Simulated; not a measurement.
**A free layer of Ta2S2N**

This session takes Ta2S2N and sets out to relax the free sheet, then compute the sheet's bands, levels and charges.

Method: DFT PBE+D3(BJ), scalar-relativistic, plane waves, PAW.

**1. The starting structure**

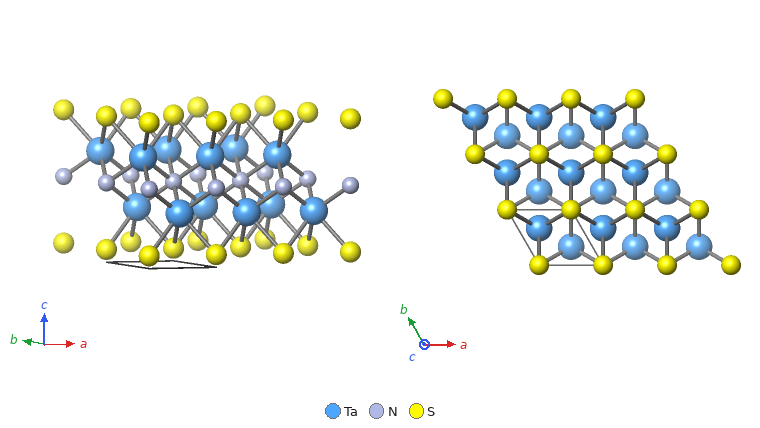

Start, viewed from the side (left, normal up) and from above (right); tantalum blue, nitrogen light blue, sulfur yellow; 3×3 surface cells (two deep in side views), with atoms on the cell's edges repeated; the outline under the slab is one cell, and the vacuum is left out.

As a file:

```cif
data_structure
_symmetry_space_group_name_H-M 'P 1'
_symmetry_Int_Tables_number 1
_cell_length_a 3.1808
_cell_length_b 3.1808
_cell_length_c 34.0000
_cell_angle_alpha 90.000
_cell_angle_beta 90.000
_cell_angle_gamma 120.000
_cell_volume 297.91
loop_
_atom_site_label
_atom_site_type_symbol
_atom_site_fract_x
_atom_site_fract_y
_atom_site_fract_z
_atom_site_occupancy
Ta1 Ta 0.33333 0.66667 0.53772 1
Ta2 Ta 0.66667 0.33333 0.46228 1
N1 N 0.00000 0.00000 0.50000 1
S1 S 0.00000 0.00000 0.59244 1
S2 S 0.00000 0.00000 0.40756 1
```

**2. A first look at the start**

Along c the cell is not periodic, so the sheet has no images above or below.

File input.yaml:

```yaml
crystal:
  lattice:
    - [3.1808, 0.0, 0.0]
    - [-1.5904, 2.7546536044, 0.0]
    - [0.0, 0.0, 34.0]
  atoms:
    - { symbol: Ta, position: [0.3333333333, 0.6666666667, 0.5377239998] }
    - { symbol: Ta, position: [0.6666666667, 0.3333333333, 0.4622760002] }
    - { symbol: "N", position: [0.0, 0.0, 0.5] }
    - { symbol: S, position: [0.0, 0.0, 0.5924369958] }
    - { symbol: S, position: [0.0, 0.0, 0.4075630042] }
  periodic: [true, true, false]
basis:
  ecutwfc: 420
kpoints:
  mp_grid: { grid: [6, 6, 1] }
hamiltonian:
  xc: pbe
  dispersion: d3bj
scf:
  occupations: { method: gaussian, width: 0.1 }
output:
  forces: true
  stress: true
  eigenvalues: true
```

Standard output, cut to the lines that bear on the results:

```text
Warning: crystal.periodic: the lattice vector that does not repeat stood 0.000° off the slab's normal, 34.000 Å along it as the deck builds it. The run solves the slab on a vector along the normal, 36.371 Å long, with every atom where it was (on the deck's vector they left 27.71 Å outside [...]
Warning: RAYON_NUM_THREADS=1 ignored (pool sized by the plan → 1); use --threads N
[...]
Pseudopotentials: kind: paw
Pseudopotential: Ta, paw, valence charge 13, recommended cutoff 420 eV (normal), Ta.paw
Pseudopotential: N, paw, valence charge 5, recommended cutoff 420 eV (normal), N.paw
Pseudopotential: S, paw, valence charge 6, recommended cutoff 420 eV (normal), S.paw
Functional definition: PBE
[...]
Crystal: 5 atoms, lattice volume = 318.687 Å³
[...]
SCF iter   8: F=-22058.799022 eV  HF=-22058.799022 eV  |F-HF|=3.20e-7  |Δ(HF+E_count)|=   1.59e-6  Δρ=3.49e-6  dr2=2.49e-8  ethr=2.33e-10  ⟨swp⟩=19.3  Hψ=1451  notcnv=0
[...]
SCF converged after 8 iterations
Free energy (F): -22058.799022 eV
[...]
E sigma→0 (E₀):  -22058.793424 eV
Entropy (-TS):   -0.011197 eV (-2.239 meV/atom)
Fermi energy:    -5.413879 eV
[...]
--- Forces (eV/Å), atoms counted from 1 ---
  atom   1  Ta     0.00000000     0.00000000     3.08982002
  atom   2  Ta     0.00000000    -0.00000000    -3.08982002
  atom   3  N      0.00000000     0.00000000     0.00000000
  atom   4  S     -0.00000000    -0.00000000    -3.09386781
  atom   5  S     -0.00000000     0.00000000     3.09386781
[...]
--- 2D stress c σ (N/m, compression-positive) ---
       -9.514224       0.000000       0.000000
       -0.000000      -9.514224      -0.000000
        0.000000       0.000000       0.000000
  P = ½ c Tr σ = -9.5142 N/m
--- Band table (eV; the first three rows and the last of 7) ---
[...]
```

Run time: 5.3 s. Hardware: 1 thread, shared host; peak memory 0.49 GiB.

Read from this run: work function 5.41 eV.

Largest force 3.09 eV/Å, gap on this mesh none (metal). The next run takes a mesh of 9×9×1.

[end of part 1 of 4]
